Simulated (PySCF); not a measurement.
# NMR shielding calculation, with input and output: SiH4O3

The run: NMR shielding calculation of SiH4O3, SMILES O[SiH](O)O. Method and program: GIAO KT3/pcSseg-2 NMR shielding, non-relativistic, gas phase (PySCF 2.14.0).

The geometry comes from this level: PBE0-D3(BJ)/def2-SVP. Figures and captions count atoms from 1; the log counts them from 0 in places.

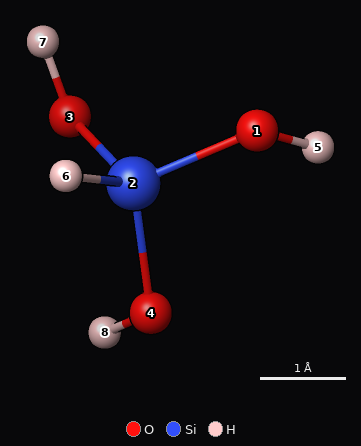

The input geometry (ball-and-stick view, seen at a tilt; atoms are numbered from 1 in the order of the input). Bond lengths as drawn: H–O 0.96 Å, H–Si 1.48 Å and O–Si 1.65 to 1.66 Å.

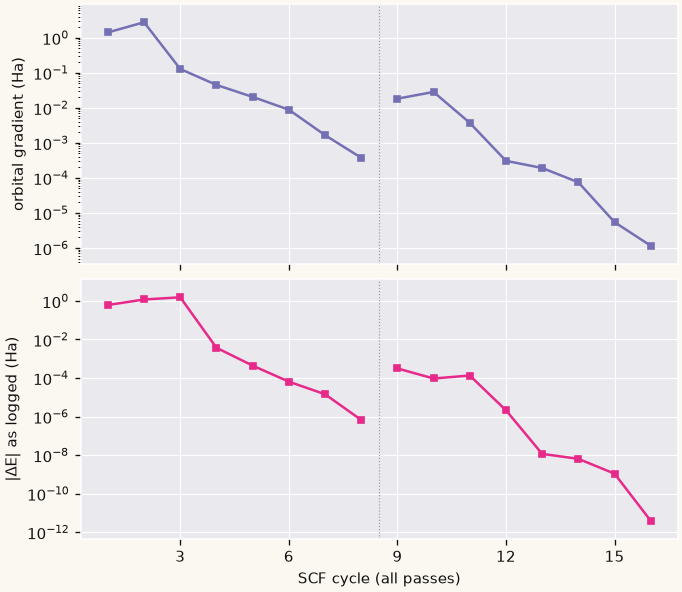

Convergence of the self-consistent field: orbital gradient and size of the energy change against the SCF cycle. The dotted line marks the change from a coarse to the final integration grid. The first 8 cycles use a coarse grid, the final grid takes over at cycle 9, and the field converges after 16 cycles in all.

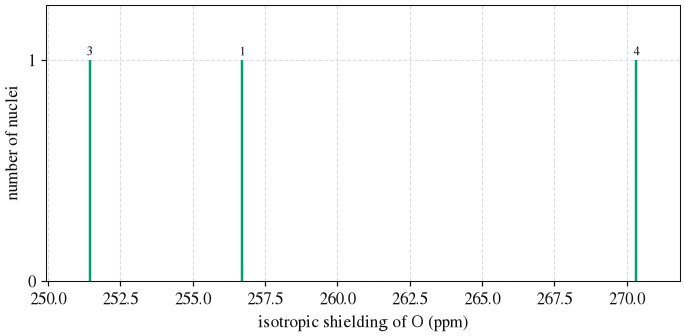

Isotropic shieldings of the oxygen nuclei in this fixed geometry, labelled by atom number; shielding grows to the right, so chemical shift grows to the left. The least shielded is O3 (251.5 ppm), the most shielded O4 (270.3 ppm).

The input and output of the run follow.

The input
```
{"job": {"kind": "nmr", "xc": "KT3", "basis": "pcSseg-2", "pop": false}, "charge": 0, "multiplicity": 1}
O      0.865727    -0.495489    -1.363464
Si     0.202626    -0.044230     0.077841
O     -1.147162     0.912014    -0.063358
O     -0.335770    -1.389970     0.869211
H      0.391362    -1.180493    -1.845477
H      1.290380     0.675428     0.778190
H     -1.016184     1.805803    -0.392016
H     -1.176932    -1.283582     1.323274
```

The first line tells a small driver script what to run in PySCF; the rest is the geometry in Å.

Command:
```bash
OMP_NUM_THREADS=1 python <driver script> task.json out
```

Output
```
coarse grid: 7368 points
cycle   1  E = -522.6965210146  dE =  6.162e-01  |g| = 1.412e+00  |ddm| = 2.063e+00
cycle   2  E = -521.5025942826  dE =  1.194e+00  |g| = 2.753e+00  |ddm| = 2.654e+00
cycle   3  E = -523.0481435659  dE = -1.546e+00  |g| = 1.278e-01  |ddm| = 2.187e+00
cycle   4  E = -523.0518648090  dE = -3.721e-03  |g| = 4.495e-02  |ddm| = 1.625e-01
cycle   5  E = -523.0523051895  dE = -4.404e-04  |g| = 2.046e-02  |ddm| = 4.804e-02
cycle   6  E = -523.0523697969  dE = -6.461e-05  |g| = 8.841e-03  |ddm| = 1.550e-02
cycle   7  E = -523.0523841806  dE = -1.438e-05  |g| = 1.662e-03  |ddm| = 6.056e-03
cycle   8  E = -523.0523848467  dE = -6.661e-07  |g| = 3.758e-04  |ddm| = 1.802e-03
final grid: 67040 points
cycle   9  E = -523.0741263325  dE = -3.142e-04  |g| = 1.824e-02  |ddm| = 3.216e-02
cycle  10  E = -523.0740319815  dE =  9.435e-05  |g| = 2.832e-02  |ddm| = 2.131e-02
cycle  11  E = -523.0741666328  dE = -1.347e-04  |g| = 3.725e-03  |ddm| = 1.520e-02
cycle  12  E = -523.0741687500  dE = -2.117e-06  |g| = 3.072e-04  |ddm| = 1.862e-03
cycle  13  E = -523.0741687615  dE = -1.150e-08  |g| = 1.921e-04  |ddm| = 3.781e-04
cycle  14  E = -523.0741687678  dE = -6.365e-09  |g| = 7.505e-05  |ddm| = 1.354e-04
cycle  15  E = -523.0741687689  dE = -1.082e-09  |g| = 5.476e-06  |ddm| = 4.738e-05
cycle  16  E = -523.0741687689  dE = -3.865e-12  |g| = 1.164e-06  |ddm| = 3.869e-06
converged SCF energy = -523.0741687689

GIAO shielding tensors (ppm)
atom      isotropic    diamagn.    paramagn.     s11        s22        s33       span
  0 O      256.717     386.034    -129.317    218.449    238.828    312.874     94.426
  1 Si     406.010     877.561    -471.552    387.555    403.358    427.117     39.562
  2 O      251.451     387.681    -136.230    214.469    236.964    302.919     88.450
  3 O      270.336     386.701    -116.366    242.934    248.546    319.528     76.594
  4 H       29.716      31.506      -1.790     22.966     24.634     41.547     18.580
  5 H       26.519      29.211      -2.691     23.367     23.963     32.229      8.862
  6 H       29.718      32.005      -2.287     23.041     24.127     41.985     18.944
  7 H       29.786      31.683      -1.897     22.259     25.218     41.881     19.622
```

Summary

```csv
quantity,value
outcome,converged
total energy,−523.074169 hartree
HOMO,−7.61 eV
LUMO,−0.73 eV
dipole moment,1.51 D
"isotropic shielding, O",251.5 to 270.3 ppm
"isotropic shielding, Si",406.0 ppm
"isotropic shielding, H",26.5 to 29.8 ppm
hardware,"1 CPU thread, shared host"
wall time,18 s
peak memory,0.85 GiB
```

Hardware used: one thread of Arm Neoverse V2. The machine was shared with other jobs.
